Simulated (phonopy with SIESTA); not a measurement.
# Vibrational modes of WS₂

A single layer of WS₂ with a hexagonal cell, 3.2 Å from its lowest to its highest nuclei. The arrows show how the atoms move in two of the vibrations at the zone centre; half a period later all arrows turn round. Modes computed with LDA in SIESTA and phonopy from the forces in 1 × 1 × 1 supercells with displaced atoms (15 × 15 × 1 k-points for the unit cell).

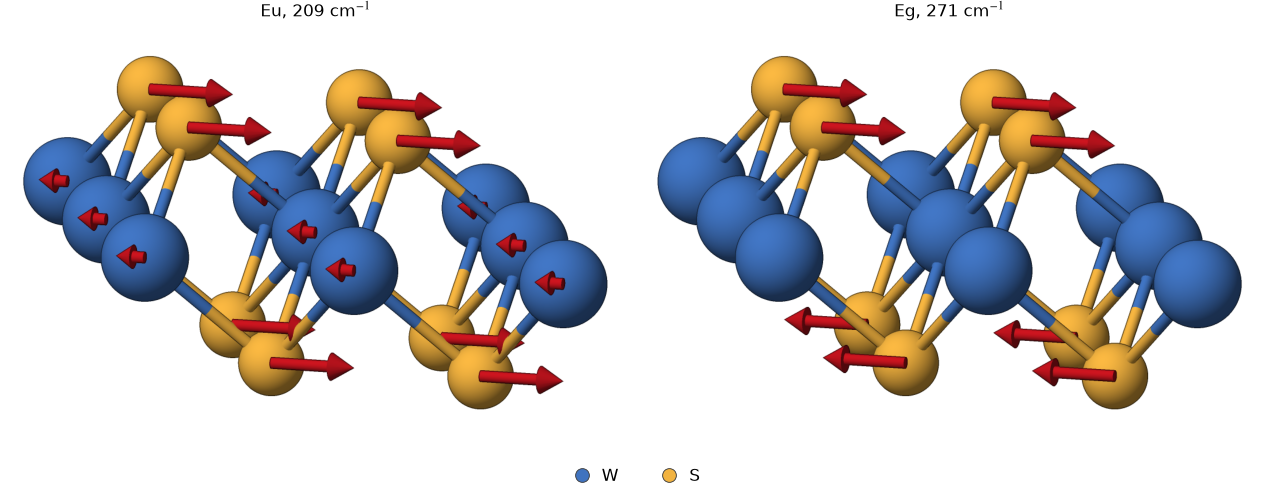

- The Eu mode at 209 cm⁻¹ is twofold, so the motion can also point elsewhere; in it S has 74 % of the kinetic energy.
- The Eg mode at 271 cm⁻¹ is twofold, so the motion can also point elsewhere; in it the W atom stays at rest and the S atoms move.

Run time: 4.6 min on 2 threads of Arm Neoverse N1, shared host (SIESTA, forces on displaced supercells, LDA, WS2, 3 atoms, k-mesh 15×15×1, basis DZP, supercell 1×1×1).
